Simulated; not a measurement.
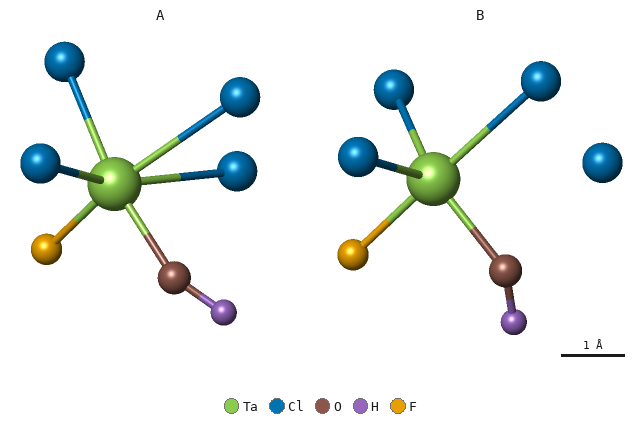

Two geometries of TaHOCl4F (multiplicity 2), drawn at one scale. One is the start of a relaxation, the other its converged end. Style: ball-and-stick. Shown at a tilt.

Theory: UKS PBE/def2-SVP. Settings: collinear spin; force threshold 0.03 eV/Å; at most 50 steps.

Which one is relaxed?

Answer. Structure A is the relaxed one. The run was meant to prepare an end point of a later path (reaction) calculation, from a guessed geometry; whether the relaxed structure still is that end point isn't judged here. The largest move after the best rigid fit is that of the H atom, 0.90 Å. Largest moves by element: H 0.90 Å, Cl 0.74 Å, F 0.70 Å, Ta 0.26 Å, O 0.26 Å. Near-neighbour distances that change, for instance: Cl–Ta 3.382 → 2.585 Å, Cl–Cl 3.242 → 2.686 Å, Cl–Ta 2.457 → 2.554 Å, Cl–Ta 2.316 → 2.349 Å. New bonds form, among them: Cl–Ta (3.38 → 2.59 Å). Among the angles between lasting bonds that change: O–Ta–Cl 137.7° → 168.4°, Ta–O–H 132.3° → 154.2°, Cl–Ta–F 176.8° → 158.8°. After 15 accepted moves (16 points after the start) the energy has fallen by 0.650 eV. The largest force component goes from 0.68 to 0.016 eV/Å. The line search rejected the trial step at point 15 of the run, counted from 0.

Run time: the PBE/def2-SVP relaxation behind this (8 atoms in its input) took 91 s of wall time on 4 threads of Arm Neoverse V2, with a peak memory of 0.32 GiB. The command was `dft run input.yaml --threads 4 --pin off --max-ram 5120MiB --backend cpu --events-out ev --progress --plain --runs-dir out`. The host was shared, so the time is rough. The program was a development build.
